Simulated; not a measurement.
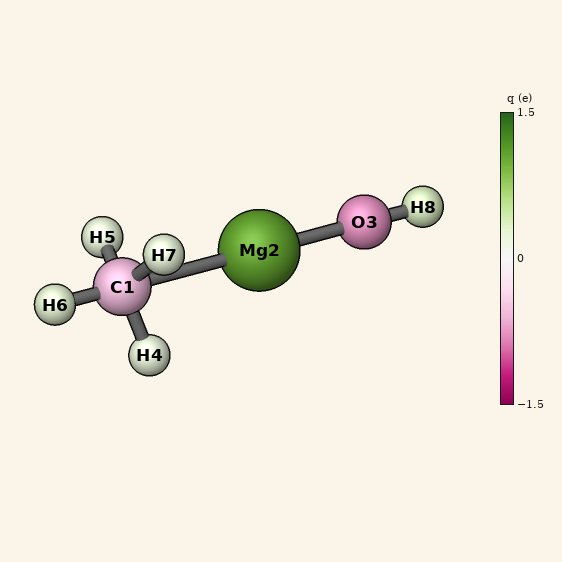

Atoms are coloured by their Mulliken charges. The species has charge +1 and is a spin singlet. The computed structure is the end point of a PBE0-D4/def2-TZVP optimisation. No frequency run is at hand to confirm it as a minimum. Properties computed with RKS PBE0-D4/def2-TZVP.

> Which atom carries the highest charge (most positive or least negative)?

Mg2 (1.04 e).

> And the lowest?

O3 (−0.75 e).

List the Mulliken charges.

```csv
atom,value (e)
C1,−0.55
Mg2,1.04
O3,−0.75
H4,0.21
H5,0.21
H6,0.27
H7,0.21
H8,0.35
```

Mulliken values depend strongly on the basis set and can even reverse the polarity of a bond.

Time and hardware: the PBE0-D4/def2-TZVP run behind this (8 atoms in its input) took 18 s (wall time) on 2 threads of Arm Neoverse V1. The host was shared with other jobs. The program was a development build.
